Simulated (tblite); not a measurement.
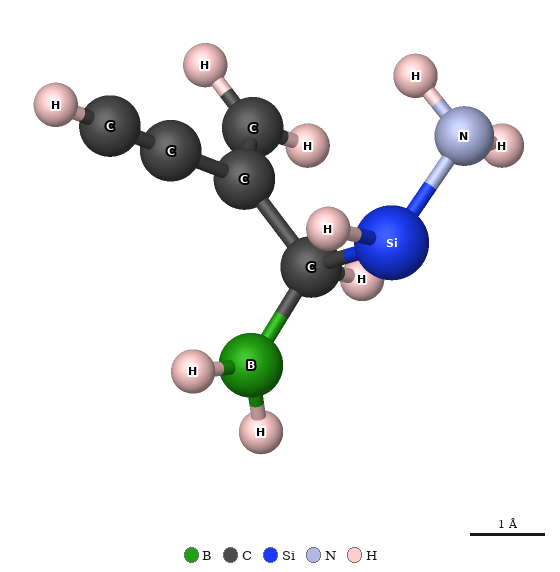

This is the input geometry for a relaxation of C$_{5}$H$_{9}$BNSi (multiplicity 2). Style: ball-and-stick. Shown at a tilt.

Computed with GFN2-xTB geometry optimisation, gas phase (tblite 0.8.0).

```xyz
17

B    -0.1593    0.9625   -2.0354
C     0.5020    0.5841   -0.6521
Si    1.4184   -1.0613   -0.8114
N     2.2349   -1.4513    0.7123
C    -0.5203    0.5208    0.4759
C    -0.4046    1.2994    1.5448
C    -1.6345   -0.3917    0.3875
C    -2.5574   -1.1562    0.3288
H    -0.9948    0.2691   -2.5075
H     0.1501    1.9532   -2.5902
H     1.2750    1.3487   -0.4280
H     0.4487   -2.1261   -1.1490
H     1.4898   -1.5329    1.4633
H     2.8289   -0.6342    0.9684
H    -1.1304    1.2646    2.3514
H     0.4237    1.9937    1.6623
H    -3.3773   -1.8303    0.2688
```

**Predict the outcome.**

After 76 geometry steps the energy has fallen by 0.417 eV. The atom that moves furthest after the best rigid fit is H10 (0.71 Å). By element the largest moves are H 0.71 Å, C 0.25 Å, N 0.21 Å, Si 0.18 Å, B 0.13 Å. Near-neighbour distances that change, for instance: C2–Si3 1.890 → 1.963 Å, N4–H13 1.061 → 1.011 Å, Si3–N4 1.772 → 1.722 Å, B1–C2 1.579 → 1.541 Å. Among the angles between lasting bonds that change: Si3–N4–H14 107.5° → 121.2°, Si3–N4–H13 107.6° → 120.0°, B1–C2–C5 112.2° → 119.3°. Among other motions, groups turn about B1–C2 by about 35°.

Final geometry:

```xyz
17

B    -0.2452    0.9003   -2.1059
C     0.3733    0.7892   -0.6987
Si    1.3933   -0.8859   -0.7705
N     2.0833   -1.3158    0.7476
C    -0.5198    0.6045    0.4781
C    -0.3330    1.2360    1.6420
C    -1.5823   -0.3239    0.3448
C    -2.4723   -1.1234    0.2444
H    -1.3072    0.4639   -2.3322
H     0.3795    1.3911   -2.9666
H     1.1031    1.5710   -0.4722
H     0.5686   -2.0278   -1.1591
H     1.5014   -1.7078    1.4750
H     2.8269   -0.7727    1.1541
H    -0.9891    1.0835    2.4825
H     0.4696    1.9430    1.7736
H    -3.2573   -1.8132    0.1529
```

The end point in the same view:

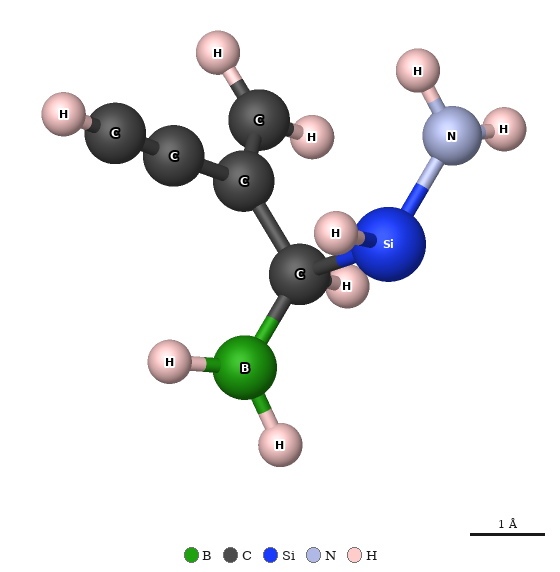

Timing: the GFN2-xTB geometry optimisation behind this (17 atoms in its input) took 0.59 s on one thread of Arm Neoverse V1, with a peak memory of 0.18 GiB. The host was shared with other jobs.
